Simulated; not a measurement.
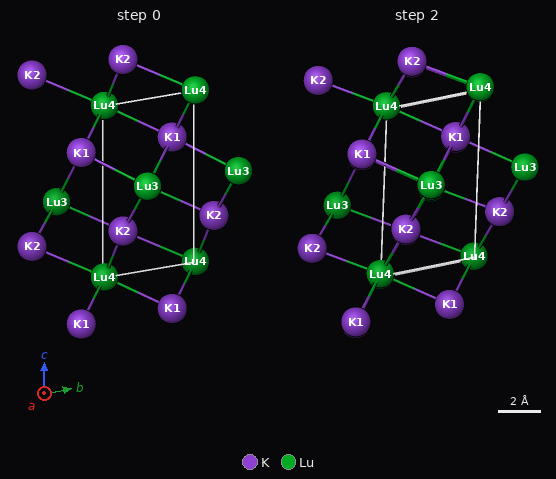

The structure of a crystal of KLu (a generated structure, set up in P1) (coarse preliminary run) before (left) and after (right) a relaxation, at one scale.

A ball-and-stick model of the cell of the calculation, seen along the a axis.

Computed with an electronic-structure code, DFT PBE, scalar-relativistic, plane waves, PAW.

Input
```yaml
crystal:
  lattice:
    - [-0.0052348145, 3.4903683753, 3.5915614346]
    - [3.6443558894, 3.5196224982, -0.0344889374]
    - [-3.5306367656, 6.9600148101, -3.5656046795]
  atoms:
    - { symbol: K, position: [0.7245146503, 0.764640005, 0.7523179928] }
    - { symbol: K, position: [0.2628773602, 0.2231469442, 0.2535206933] }
    - { symbol: Lu, position: [0.5366918062, 0.4927302123, 0.4900783771] }
    - { symbol: Lu, position: [-0.0240838167, 1.0194828385, 1.0040829369] }
basis:
  ecutwfc: 420
kpoints:
  mp_grid: { grid: [6, 6, 6] }
hamiltonian:
  xc: pbe
scf:
  occupations: { method: gaussian, width: 0.2 }
  lower_state_search: "off"
output:
  forces: true
  stress: true
  eigenvalues: true
relax:
  adjacent_minimum: "off"
  f_tol: 0.025
  max_steps: 60
  cell: { stress_tol: 0.25 }
```

Run as
```bash
dft run input.yaml --threads 1 --pin off --max-ram 2048MiB --backend cpu --events-out ev --progress --plain --runs-dir out
```

> Summarise the run.

The run was cut off at its time limit before the relaxation converged, so the last structure is only a point on the way. Over 2 geometry steps the energy falls by 0.130 eV per cell of the calculation. The largest force component goes from 0.22 to 0.083 eV/Å. The pressure goes from 0.13 to 0.00 GPa. The largest move relative to the cell is that of Lu3, 0.16 Å roughly along [−3 1 −1]. Largest moves by element: Lu 0.16 Å, K 0.13 Å. The drawn cell changes as follows: a 5.008 → 5.053 Å (+0.9 %), b 5.067 → 5.231 Å (+3.2 %), c 8.580 → 8.458 Å (−1.4 %), α 74.3° → 70.4°, β 74.5° → 72.3°, γ 61.4° → 61.7°; the volume changes by +0.6 %. Among the contacts that change: K2–Lu4 3.789 → 3.509 Å, K1–Lu3 3.862 → 3.646 Å, K1–Lu3 (another image) 3.449 → 3.657 Å, K1–Lu4 3.527 → 3.652 Å. Among the angles between lasting bonds that change: Lu3–K2–Lu4 92.9° → 83.6°, Lu4–K2–Lu4 88.6° → 96.3°, K2–Lu4–K2 88.6° → 96.3°. The space group stays P1 (No. 1). The run took 6.8 min on 1 thread of Arm Neoverse V1 (shared host), peak memory 0.85 GiB.
